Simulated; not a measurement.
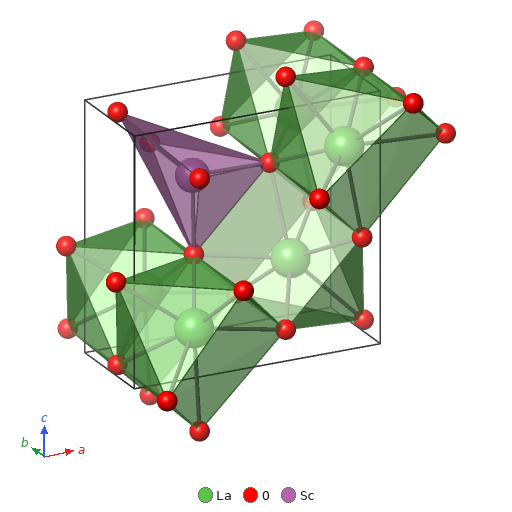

System: La₃ScO₆, space group Amm2 (No. 38) (cell built by us, not taken from a database). The picture shows the cell.

Input file:
```
crystal:
  lattice:
    - [6.3451095801, 0.0, 0.3116322495]
    - [0.0, 3.9137402473, 0.0]
    - [0.3445826101, 0.0, 6.3434048581]
  atoms:
    - { symbol: La, position: [0.7355934297, 0.5, 0.3144066912] }
    - { symbol: La, position: [0.2420586631, 0.0, 0.1967690172] }
    - { symbol: O, position: [0.3431044388, 0.5, 0.3986002928] }
    - { symbol: O, position: [0.6151034302, 0.0, 0.124659896] }
    - { symbol: O, position: [0.0325067331, 0.5, 0.0174929474] }
    - { symbol: La, position: [0.85323079, 0.0, 0.8079413403] }
    - { symbol: Sc, position: [0.3367139225, 0.5, 0.7132860382] }
    - { symbol: O, position: [0.264948655, 0.0, 0.785051657] }
    - { symbol: O, position: [0.6513994665, 0.5, 0.7068954286] }
    - { symbol: O, position: [-0.0746595286, 0.0, 0.4348966713] }
kpoints:
  mp_grid: { grid: [4, 6, 4] }
hamiltonian:
  xc: r2scan
scf:
  occupations: { method: fixed }
dielectric: {}
```

Run as:
```bash
dft run input.yaml --threads 4 --pin off --max-ram 6451MiB --backend cpu --events-out ev --progress --plain --runs-dir out
```

Method: Born effective charges by linear response at the zone centre, in units of the proton charge, Cartesian axes of the given cell; DFT, r2SCAN, plane waves, PAW. Level: r2SCAN, no spin polarisation.

| setting | value |
| --- | --- |
| periodic directions | 3 |
| potentials | PAW |
| wave cutoff | 500 eV |
| k mesh | 4×6×4 |

Describe the result: the mean Born effective charge of each atom. The cases: La 1; La 2; O 1; O 2; O 3; La 3; Sc; O 4; O 5; O 6.

La 2 and La 3 share the largest size, 4.14 e, and the charges add up to 0.00 e. O 4 is the most anisotropic: its diagonal components run from −3.43 to −2.13 e.

| atom | mean Born effective charge (e) | Born charge xx (e) | Born charge zz (e) |
| --- | --- | --- | --- |
| La 1 | 3.94 | 3.738 | 3.739 |
| La 2 | 4.14 | 4.666 | 3.946 |
| O 1 | −2.53 | −2.227 | −3.003 |
| O 2 | −2.74 | −3.140 | −2.587 |
| O 3 | −2.62 | −2.586 | −2.586 |
| La 3 | 4.14 | 3.945 | 4.667 |
| Sc | 3.51 | 3.319 | 3.322 |
| O 4 | −2.56 | −2.127 | −2.129 |
| O 5 | −2.53 | −3.006 | −2.224 |
| O 6 | −2.74 | −2.583 | −3.144 |

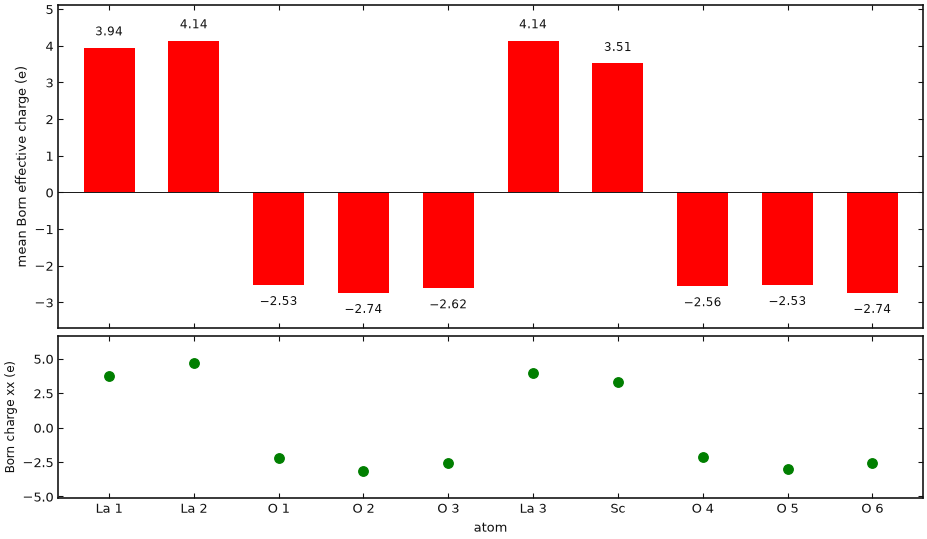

Caveats: structure snapped to symmetry.

Time and hardware: the run behind this (10 atoms in its input) took 3 min of wall time on 4 threads of Arm Neoverse V2, with a peak memory of 3.6 GiB. The host was shared with other jobs. The program was a development build.
